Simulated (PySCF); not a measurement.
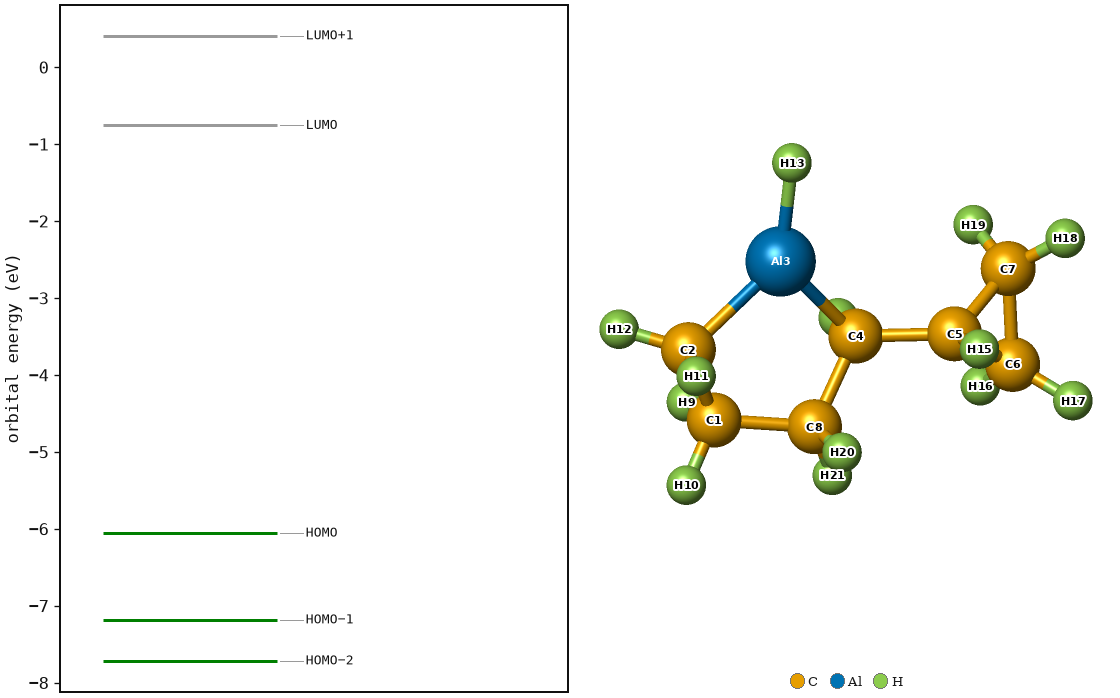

C₇H₁₃Al, SMILES C1[CH2][AlH][C@@H](C2CC2)C1, singlet. Kohn-Sham orbital energies near the frontier, B3LYP/def2-SVPD (IEF-PCM acetonitrile), PySCF, at a PBE0-D3(BJ)/def2-SVP geometry (no frequency check); empty levels in grey, levels within 0.03 eV side by side.

### Where do the frontier orbitals lie?

HOMO at −6.06 eV, LUMO at −0.76 eV, 5.30 eV apart.

### On which atoms do HOMO and LUMO mostly sit?

HOMO: C4 27 %, Al3 15 %, C2 13 %. LUMO: Al3 55 %, H13 12 %, C2 9 % (Löwdin shares).

### List the levels with the atoms that carry most of them (a dash for levels above zero or within 0.03 eV of another, where shares mean little).

```
orbital  energy (eV)                Löwdin shares
 LUMO+1         0.41                            –
   LUMO        −0.76   Al3 55 %, H13 12 %, C2 9 %
   HOMO        −6.06   C4 27 %, Al3 15 %, C2 13 %
 HOMO−1        −7.18  C2 26 %, Al3 20 %, H13 16 %
 HOMO−2        −7.72    C7 33 %, C5 18 %, C6 15 %
```

Caveats: one conformer of a flexible molecule; empty levels above zero depend strongly on the basis.

The TDDFT B3LYP/def2-SVPD run behind this (21 atoms in its input) took 51 s of wall time on one thread of Arm Neoverse V1, with a peak memory of 1.2 GiB. The host was shared with other jobs, which can slow a run.
